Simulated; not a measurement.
# Cl-GaAs-Cl chair monolayer: dipole of the cell against applied field, fitted and tested on a withheld row

System: Cl-GaAs-Cl chair monolayer, 2 Cl, 1 As and 1 Ga in the cell. Cell as run: a = 4.117, b = 4.117, c = 23.080 Å, angles 90.0, 90.0, 120.0°, 4 atoms. From the study “Cl-GaAs-Cl chair monolayer in a perpendicular field”.

Method: plane-wave DFT, PBE-D3(BJ), built-in PAW; response to a field along the normal, atoms held. Semilocal functionals give gaps that are too small, and excitons are not included. The field series itself is without spin-orbit coupling.

Computed values, one withheld:

| applied field (V/Å) | dipole of the cell (e·Å) |
| --- | --- |
| -0.25 | -0.1933 |
| -0.03 | -0.0904 |
| 0 | -0.0764 |
| 0.03 | -0.0624 |
| 0.15 | ? |
| 0.25 | 0.0406 |

Q: Choose a law, fit it, and give the withheld dipole of the cell (applied field = 0.15 V/Å).

**Law.** In a weak field the induced dipole is proportional to the field, so the points should lie on a straight line whose intercept is the permanent dipole. In symbols, p = c0 + c1 F, with dipole of the cell in e·Å.

**Fit.** Least squares on 5 rows: the means are 0 for F and -0.07638 for the value; the sums about the means are Sxx = 0.1268 and Sxy = 0.059315. So c1 = Sxy/Sxx = 0.467784 and c0 = -0.07638 − c1 × 0 = -0.07638.

| applied field (V/Å) | computed | fit | computed − fit |
| --- | --- | --- | --- |
| -0.25 | -0.1933 | -0.19333 | 0.00003 |
| -0.03 | -0.0904 | -0.09041 | 0.00001 |
| 0 | -0.0764 | -0.07638 | -0.00002 |
| 0.03 | -0.0624 | -0.06235 | -0.00005 |
| 0.25 | 0.0406 | 0.04057 | 0.00003 |

The slope, 0.468 e Å²/V, is the response of the cell; times 14.40 eV Å it is a polarisability volume α of 6.74 Å³. Over the cell's area of 14.68 Å², 4πα/A = 5.77 Å, which in a slab model is d (1 − 1/ε).

**Prediction.** At applied field = 0.15 V/Å the law predicts -0.00621 e·Å. The computed value is -0.0062 e·Å, within one unit of its last digit of the prediction. The row lies between fitted rows, so this is an interpolation. The miss is of the size of the rounding of the printed values.

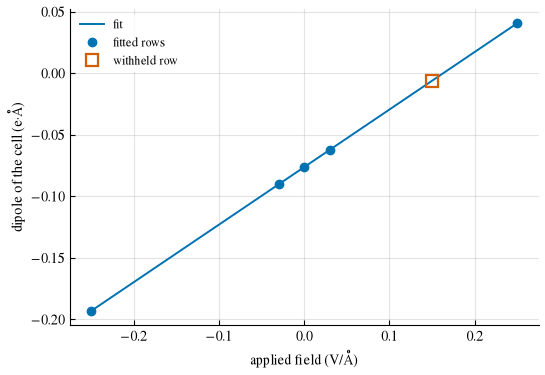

The rows, the fitted law and the withheld row.

Wall times in the study that this comes from, which may hold more runs than are used here (PBE-D3(BJ), GaAsCl2, 4 atoms, k-mesh 12×12×1, cutoff 420 eV):

| run | hardware | runs | wall time |
| --- | --- | --- | --- |
| SCF, bands and DOS | 2 threads of Arm Neoverse N1, shared host | 2 | 97 s to 2 min each |
| SCF and bands | 2 threads of Arm Neoverse N1, overloaded host | 4 | 74 to 89 s each |

[Hosts, paths, dates, database ids (printed as entryN), source tags and the programs' standing remarks are cut or masked in the printed files.]

[Maps of the electrostatic potential energy from the program leave out the sawtooth potential of an applied field or a dipole correction, so their vacuum need not be flat; planar profiles and work functions include it.]
